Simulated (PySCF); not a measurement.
# InBr: what the fields show

```yaml
atoms:
  - { symbol: In, position_ang: [0.0000, 0.0000, -1.0456] }
  - { symbol: Br, position_ang: [0.0000, 0.0000, 1.5224] }
```

All numbers below come from PBE0/x2c-TZVPPall, spin-free X2C-1e, Gaussian nucleus, at a bond length of 2.568 Å (PySCF).

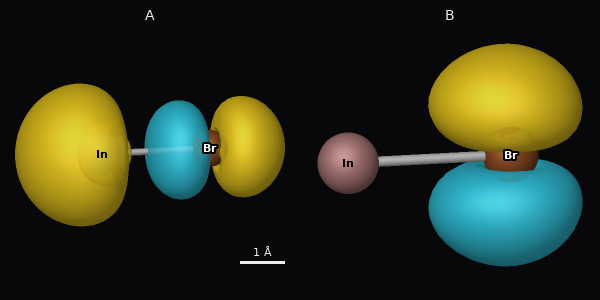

Figure 1. Two frontier orbitals, each drawn at the value that holds 80 % of its norm (yellow and cyan are the two phases), in no order; of a degenerate pair one member is drawn.

> Label each orbital by symmetry, say whether it is occupied, and order them by energy.

Orbital B: π, occupied, −7.74 eV; mainly on Br (95 %).
Orbital A: σ, occupied, −7.07 eV; shared between the atoms (In 55 %, Br 45 %).

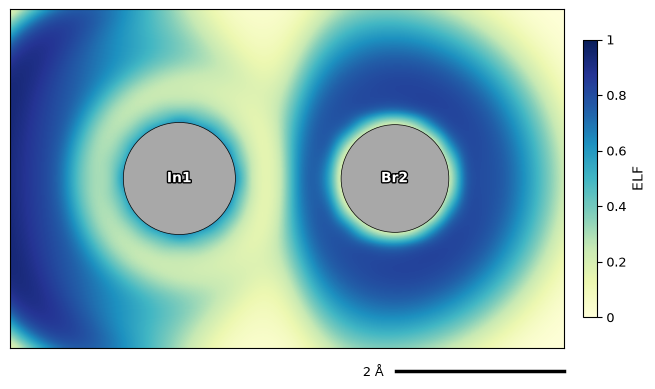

Figure 2. ELF on a plane that holds the molecular axis. Grey discs cover the atomic cores.

> Interpret the plot.

The plane passes through In and Br nuclei. In–Br (2.57 Å): the ELF peaks at about 0.75 in the valence shell of Br, 1.0 Å from its nucleus, and drops to about 0.15 between the two atoms. The ELF also peaks beside Br2, away from the bonds: lone-pair regions.

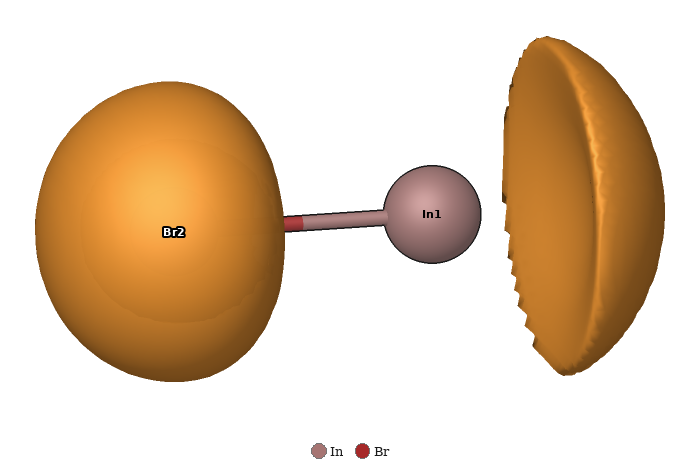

Figure 3. Isosurface of the electron localisation function at 0.75 (orange), seen from one side. Core shells and regions of very low density are left out.

> Identify the bonds, lone pairs and shells in this picture.

The surface consists of one lobe on In, pointing away from the bonds (lone pairs) and one region wrapped around Br (its valence shell).
